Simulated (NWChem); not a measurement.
C$_{2}$H$_{5}$B: single-point calculation

System: C$_{2}$H$_{5}$B, SMILES BC=C.
Method: r2SCAN/cc-pVDZ, RKS (NWChem 7.3.0).

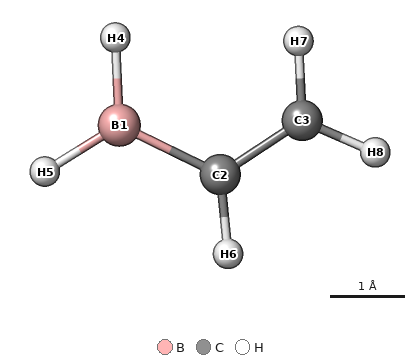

Fig. 1: The structure as given in the input (ball-and-stick view, seen on its broad side; atoms are numbered from 1 in the order of the input). Bond lengths as drawn: B–C 1.53 Å, B–H 1.20 Å, C–C 1.34 Å and C–H 1.09 Å.

Input:
```
start c2h5b
memory stack 880 mb heap 220 mb global 1100 mb

geometry units bohr noautosym nocenter noautoz
 B   -1.19186916   1.66945965  -1.29812846
 C    0.58674106   0.53033274   0.68872958
 C    0.84657841  -1.97884561   0.89282000
 H   -2.33931087   0.27030642  -2.66043203
 H   -1.46323384   3.90311593  -1.52395074
 H    1.67408948   1.71330129   1.97336540
 H   -0.19692836  -3.24156061  -0.34476163
 H    2.08397107  -2.86607202   2.27232008
end

basis spherical bse
 * library cc-pVDZ
end

dft
 xc r2scan
 mult 1
 grid fine
 convergence energy 1e-08
 maxiter 100
 mulliken
 noprint "final vectors analysis"
end

task dft energy
```

Hardware: 1 thread of Intel Xeon (Sapphire Rapids), 16 GiB of memory available, shared host.

Command:
```bash
nwchem c2h5b.nw > c2h5b.out
```

The program's output:
```
Northwest Computational Chemistry Package (NWChem) 7.3.0
             --------------------------------------------------------

           Job information
           ---------------

    nwchem branch   = 7.3.0
    use scalapack   = T
    input           = c2h5b.nw
    prefix          = c2h5b.
    data base       = ./c2h5b.db
    status          = startup
    nproc           =        1

           Memory information
           ------------------

    heap     =     28835840 doubles =      220.0 Mbytes
    stack    =    115343357 doubles =      880.0 Mbytes
    global   =    144179200 doubles =     1100.0 Mbytes (distinct from heap & stack)
    total    =    288358397 doubles =     2200.0 Mbytes
    verify   = yes
    hardfail = no

           Directory information
           ---------------------

  0 permanent = .
  0 scratch   = .

                                NWChem Input Module
                                -------------------

                             Geometry "geometry" -> ""
                             -------------------------

 Output coordinates in a.u. (scale by  1.000000000 to convert to a.u.)

  No.       Tag          Charge          X              Y              Z
 ---- ---------------- ---------- -------------- -------------- --------------
    1 B                    5.0000    -1.19186916     1.66945965    -1.29812846
    2 C                    6.0000     0.58674106     0.53033274     0.68872958
    3 C                    6.0000     0.84657841    -1.97884561     0.89282000
    4 H                    1.0000    -2.33931087     0.27030642    -2.66043203
    5 H                    1.0000    -1.46323384     3.90311593    -1.52395074
    6 H                    1.0000     1.67408948     1.71330129     1.97336540
    7 H                    1.0000    -0.19692836    -3.24156061    -0.34476163
    8 H                    1.0000     2.08397107    -2.86607202     2.27232008

      Atomic Mass
      -----------

      B                 11.009310
      C                 12.000000
      H                  1.007825

 Effective nuclear repulsion energy (a.u.)      58.0874422395

            Nuclear Dipole moment (a.u.)
            ----------------------------
        X                 Y               Z
 ---------------- ---------------- ----------------
     2.3991585000    -0.5646879600     2.7151962600

            XYZ format geometry
            -------------------
     8
 geometry
 B                    -0.63071004     0.88344006    -0.68694005
 C                     0.31049002     0.28064002     0.36446002
 C                     0.44799003    -1.04716008     0.47246003
 H                    -1.23791009     0.14304001    -1.40784010
 H                    -0.77431006     2.06544015    -0.80644006
 H                     0.88589007     0.90664006     1.04426007
 H                    -0.10421001    -1.71536013    -0.18244001
 H                     1.10279008    -1.51666011     1.20246009

 ==============================================================================
                                internuclear distances
 ------------------------------------------------------------------------------
       center one      |      center two      | atomic units |       a.u.
 ------------------------------------------------------------------------------
    2 C                |   1 B                |     2.89977  |     2.89977
    3 C                |   2 C                |     2.53084  |     2.53084
    4 H                |   1 B                |     2.26498  |     2.26498
    5 H                |   1 B                |     2.26138  |     2.26138
    6 H                |   2 C                |     2.05719  |     2.05719
    7 H                |   3 C                |     2.05304  |     2.05304
    8 H                |   3 C                |     2.05459  |     2.05459
 ------------------------------------------------------------------------------
                         number of included internuclear distances:          7
 ==============================================================================

 ==============================================================================
                                 internuclear angles
 ------------------------------------------------------------------------------
        center 1       |       center 2       |       center 3       |  degrees
 ------------------------------------------------------------------------------
    2 C                |   1 B                |   4 H                |   118.70
    2 C                |   1 B                |   5 H                |   122.01
    4 H                |   1 B                |   5 H                |   119.29
    1 B                |   2 C                |   3 C                |   120.51
    1 B                |   2 C                |   6 H                |   121.75
    3 C                |   2 C                |   6 H                |   117.74
    2 C                |   3 C                |   7 H                |   120.60
    2 C                |   3 C                |   8 H                |   122.96
    7 H                |   3 C                |   8 H                |   116.44
 ------------------------------------------------------------------------------
                            number of included internuclear angles:          9
 ==============================================================================

 Summary of "ao basis" -> "" (spherical)
 ------------------------------------------------------------------------------
       Tag                 Description            Shells   Functions and Types
 ---------------- ------------------------------  ------  ---------------------
 *                          cc-pVDZ                   on all atoms

                                 NWChem DFT Module
                                 -----------------

                      Basis "ao basis" -> "ao basis" (spherical)
                      -----
  [basis functions not shown]

 Summary of "ao basis" -> "ao basis" (spherical)
 ------------------------------------------------------------------------------
       Tag                 Description            Shells   Functions and Types
 ---------------- ------------------------------  ------  ---------------------
 B                          cc-pVDZ                  6       14   3s2p1d
 C                          cc-pVDZ                  6       14   3s2p1d
 H                          cc-pVDZ                  3        5   2s1p

 Summary of "ao basis" -> "ao basis" (spherical)
 ------------------------------------------------------------------------------
       Tag                 Description            Shells   Functions and Types
 ---------------- ------------------------------  ------  ---------------------
 B                          cc-pVDZ                  6       14   3s2p1d
 C                          cc-pVDZ                  6       14   3s2p1d
 H                          cc-pVDZ                  3        5   2s1p

  Caching 1-el integrals
  itol2e modified to match energy
  convergence criterion.
  tol_rho modified to match energy
  convergence criterion.

            General Information
            -------------------
          SCF calculation type: DFT
          Wavefunction type:  closed shell.
          No. of atoms     :     8
          No. of electrons :    22
           Alpha electrons :    11
            Beta electrons :    11
          Charge           :     0
          Spin multiplicity:     1
          Use of symmetry is: off; symmetry adaption is: off
          Maximum number of iterations: 100
          AO basis - number of functions:    67
                     number of shells:    33
          Convergence on energy requested:  1.00D-08
          Convergence on density requested:  1.00D-05
          Convergence on gradient requested:  5.00D-04

              XC Information
              --------------
                      r^2SCAN Method XC Functional
               r^2SCAN metaGGA Exchange Functional  1.000
                     r^2SCAN Correlation Potential  1.000

             Grid Information
             ----------------
          Grid used for XC integration:  fine
          Radial quadrature: Mura-Knowles
          Angular quadrature: Lebedev.
          Tag              B.-S. Rad. Rad. Pts. Rad. Cut. Ang. Pts.
          ---              ---------- --------- --------- ---------
          B                   0.85       70          11.0       590
          C                   0.70       70          10.0       590
          H                   0.35       60          12.0       590
          Grid pruning is: on
          Number of quadrature shells:   510
          Spatial weights used:  Erf1

          Convergence Information
          -----------------------
          Convergence aids based upon iterative change in
          total energy or number of iterations.
          Levelshifting, if invoked, occurs when the
          HOMO/LUMO gap drops below (HL_TOL):  1.00D-02
          DIIS, if invoked, will attempt to extrapolate
          using up to (NFOCK): 10 stored Fock matrices.

                    Damping( 0%)  Levelshifting(0.5)       DIIS
                  --------------- ------------------- ---------------
          dE  on:    start            ASAP                start
          dE off:    2 iters        100 iters           100 iters

      Screening Tolerance Information
      -------------------------------
          Density screening/tol_rho:  1.00D-11
          AO Gaussian exp screening on grid/accAOfunc:  18
          CD Gaussian exp screening on grid/accCDfunc:  20
          XC Gaussian exp screening on grid/accXCfunc:  20
          Schwarz screening/accCoul:  1.00D-09

      Superposition of Atomic Density Guess
      -------------------------------------

 Sum of atomic energies:        -102.36163393

      Non-variational initial energy
      ------------------------------

 Total energy =    -103.961048
 1-e energy   =    -250.015605
 2-e energy   =      87.967115
 HOMO         =      -0.365234
 LUMO         =      -0.081669

   Time after variat. SCF:      0.5

     ---------------------------------------------
      Total Density - Mulliken Population Analysis
     ---------------------------------------------

    Atom       Charge   Shell Charges
 -----------   ------   -------------------------------------------------------
    1 B    5     4.87   2.00  0.70  0.42  1.27  0.41  0.06
    2 C    6     6.26   2.00  0.75  0.51  2.04  0.91  0.05
    3 C    6     5.97   2.00  0.74  0.45  1.85  0.88  0.05
    4 H    1     1.06   0.73  0.31  0.01
    5 H    1     1.07   0.73  0.32  0.01
    6 H    1     0.94   0.68  0.22  0.03
    7 H    1     0.92   0.68  0.21  0.03
    8 H    1     0.92   0.68  0.21  0.03
   Time prior to 1st pass:      0.5

 Grid_pts file          = ./c2h5b.gridpts.0
 Record size in doubles =  12289        No. of grid_pts per rec  =   3070
 Max. records in memory =    109        Max. recs in file   = *********

           Memory utilization after 1st SCF pass:
           Heap Space remaining (MW):        0.00                 335
          Stack Space remaining (MW):      115.34           115342796

   convergence    iter        energy       DeltaE   RMS-Dens  Diis-err    time
 ---------------- ----- ----------------- --------- --------- ---------  ------
 d= 0,ls=0.0,diis     1   -103.9231783743 -1.62D+02  7.55D-03  1.91D-01     2.4
 d= 0,ls=0.0,diis     2   -103.9322248354 -9.05D-03  5.43D-03  1.16D-01     3.6
 d= 0,ls=0.0,diis     3   -103.9344279605 -2.20D-03  2.89D-03  9.74D-02     4.8
 d= 0,ls=0.0,diis     4   -103.9485314217 -1.41D-02  5.77D-04  2.66D-03     6.0
 d= 0,ls=0.0,diis     5   -103.9489576140 -4.26D-04  1.37D-04  1.48D-04     7.2
  Resetting Diis
 d= 0,ls=0.0,diis     6   -103.9489811320 -2.35D-05  3.00D-05  5.82D-06     8.4
 d= 0,ls=0.0,diis     7   -103.9489819947 -8.63D-07  1.56D-05  3.33D-07     9.5
 d= 0,ls=0.0,diis     8   -103.9489819030  9.17D-08  1.05D-05  8.84D-07    10.7
 d= 0,ls=0.0,diis     9   -103.9489820403 -1.37D-07  2.46D-06  8.74D-08    11.9
 d= 0,ls=0.0,diis    10   -103.9489820524 -1.21D-08  2.44D-07  2.82D-10    13.1
 d= 0,ls=0.0,diis    11   -103.9489820525 -4.71D-11  4.16D-08  9.53D-12    14.3

         Total DFT energy =     -103.948982052491
      One electron energy =     -252.789829452627
           Coulomb energy =      107.406333176692
    Exchange-Corr. energy =      -16.652928016024
 Nuclear repulsion energy =       58.087442239468

 Numeric. integr. density =       21.999999283406

     Total iterative time =     13.8s

     ---------------------------------------------
      Total Density - Mulliken Population Analysis
     ---------------------------------------------

    Atom       Charge   Shell Charges
 -----------   ------   -------------------------------------------------------
    1 B    5     4.95   2.01  0.62  0.36  1.49  0.41  0.06
    2 C    6     6.06   2.01  0.67  0.50  2.05  0.77  0.05
    3 C    6     5.99   2.01  0.69  0.43  2.00  0.81  0.05
    4 H    1     1.05   0.75  0.28  0.02
    5 H    1     1.05   0.76  0.28  0.02
    6 H    1     1.00   0.76  0.21  0.03
    7 H    1     0.95   0.75  0.17  0.03
    8 H    1     0.96   0.75  0.17  0.03

     -------------------------------------------
      Total Density - Lowdin Population Analysis
     -------------------------------------------

    Atom       Charge   Shell Charges
 -----------   ------   -------------------------------------------------------
    1 B    5     5.04   1.87  0.55  0.36  1.35  0.70  0.20
    2 C    6     6.05   1.87  0.58  0.39  1.84  1.22  0.16
    3 C    6     5.94   1.87  0.60  0.39  1.78  1.16  0.15
    4 H    1     1.03   0.63  0.36  0.04
    5 H    1     1.03   0.63  0.36  0.04
    6 H    1     0.97   0.62  0.27  0.08
    7 H    1     0.97   0.62  0.26  0.08
    8 H    1     0.97   0.62  0.27  0.08

 center of mass
 --------------
 x =   0.09575593 y =   0.01934674 z =   0.10990241

 moments of inertia (a.u.)
 ------------------
         170.336461073558          47.227903613506         -47.221503155186
          47.227903613506          94.965464220811          49.511516456212
         -47.221503155186          49.511516456212         161.205236543500

     Multipole analysis of the density
     ---------------------------------

     L   x y z        total         alpha         beta         nuclear
     -   - - -        -----         -----         ----         -------
     0   0 0 0     -0.000000    -11.000000    -11.000000     22.000000

     1   1 0 0      0.274793     -1.062183     -1.062183      2.399159
     1   0 1 0     -0.371144      0.096772      0.096772     -0.564688
     1   0 0 1      0.299906     -1.207645     -1.207645      2.715196

     2   2 0 0    -15.142248    -21.704245    -21.704245     28.266241
     2   1 1 0      0.157843     13.550474     13.550474    -26.943106
     2   1 0 1      0.047011    -15.604540    -15.604540     31.256092
     2   0 2 0    -14.575396    -45.329118    -45.329118     76.082839
     2   0 1 1      0.201624     14.063929     14.063929    -27.926234
     2   0 0 2    -15.117260    -24.874299    -24.874299     34.631338

 Task  times  cpu:       14.3s     wall:       14.3s
 Total times  cpu:       14.3s     wall:       14.3s
```

Results in brief:

- outcome: converged
- total energy: −103.948982 hartree
- basis functions: 67
- dipole moment: 1.40 D
- wall time: 15 s
- peak memory: 0.11 GiB
